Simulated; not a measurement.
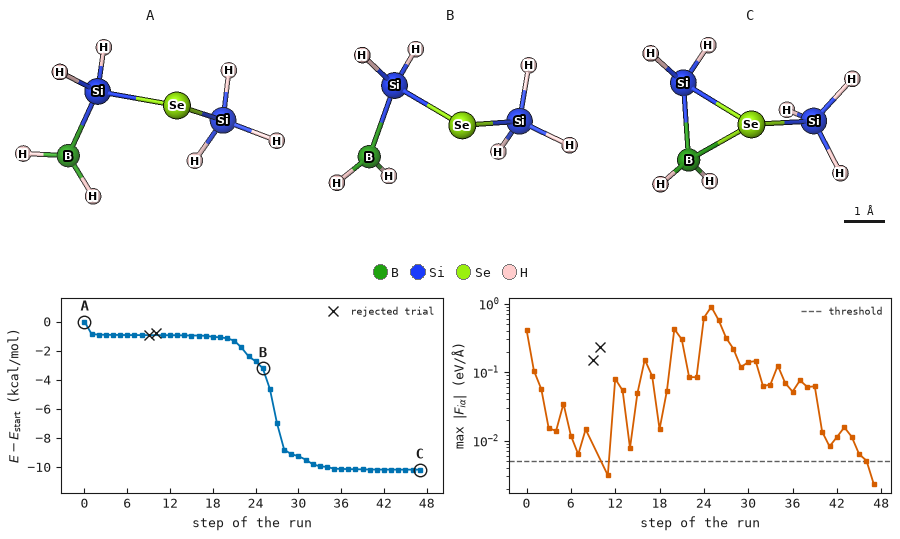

Frames of a relaxation of BSi₂H₇Se, marked on the history of the run. A ball-and-stick model, seen at a tilt.

The start comes from PBE-D4/def2-SVP.

Theory: RKS PBE0-D4/def2-TZVP.

Input file:
```yaml
crystal:
  periodic: [false, false, false]
  atoms:
    - {symbol: B, position_ang: [-1.040283, 1.661878, -0.636537]}
    - {symbol: Si, position_ang: [0.872339, 1.057021, -0.429754]}
    - {symbol: Se, position_ang: [1.306180, -0.142301, 1.507156]}
    - {symbol: Si, position_ang: [-0.004140, -1.916752, 0.859161]}
    - {symbol: H, position_ang: [-1.301609, 2.458543, -1.520281]}
    - {symbol: H, position_ang: [-1.942482, 1.273827, 0.077882]}
    - {symbol: H, position_ang: [1.807418, 2.240646, -0.376485]}
    - {symbol: H, position_ang: [1.256580, 0.238756, -1.644452]}
    - {symbol: H, position_ang: [0.615033, -2.670203, -0.287571]}
    - {symbol: H, position_ang: [-1.363834, -1.433175, 0.424413]}
    - {symbol: H, position_ang: [-0.139801, -2.825340, 2.047067]}
basis:
  gaussian: {orbitals: def2-TZVP}
hamiltonian: {xc: pbe0, dispersion: d4}
relax: {f_tol: 0.005, max_steps: 150}
```

Run as
```bash
dft run in.yaml --threads 4 --pin off --events-out ev --progress --plain --max-ram 10444MiB
```

Describe the path.

Over 45 accepted moves (47 points after the start) the energy falls by 10.2 kcal/mol. Largest force component: 0.42 eV/Å at the start, 0.0023 eV/Å at the end. The line search rejected the trial steps at points 9, 10 of the run, counted from 0. The forces were under the threshold at step 11 (counted from 0), but the run went on from there. The atom that moves furthest after the best rigid fit is H5 (2.01 Å). Largest moves by element: H 2.01 Å, Se 0.87 Å, B 0.67 Å, Si 0.63 Å. Some distances before and after: B1–Se3 3.655 → 2.244 Å, B1–Si2 2.017 → 1.954 Å, Si2–Se3 2.319 → 2.373 Å, Si2–H7 1.509 → 1.484 Å. Among the angles between lasting bonds that change: B1–Si2–Se3 114.7° → 61.6°, B1–Si2–H8 108.7° → 126.3°, B1–Si2–H7 110.9° → 123.7°. Among other motions, groups turn about Se3–Si4 by about 35°, Si2–Se3 by about 25°. From step 0 to 25: H5 moves most (1.47 Å), energy −3.20 kcal/mol. From step 25 to 47: H11 moves most (1.16 Å), energy −6.97 kcal/mol.

Run time: the PBE0-D4/def2-TZVP relaxation behind this (11 atoms in its input) took 2.3 min of wall time on 4 threads of AMD EPYC 9B14. The host was shared, and the program was a development build.
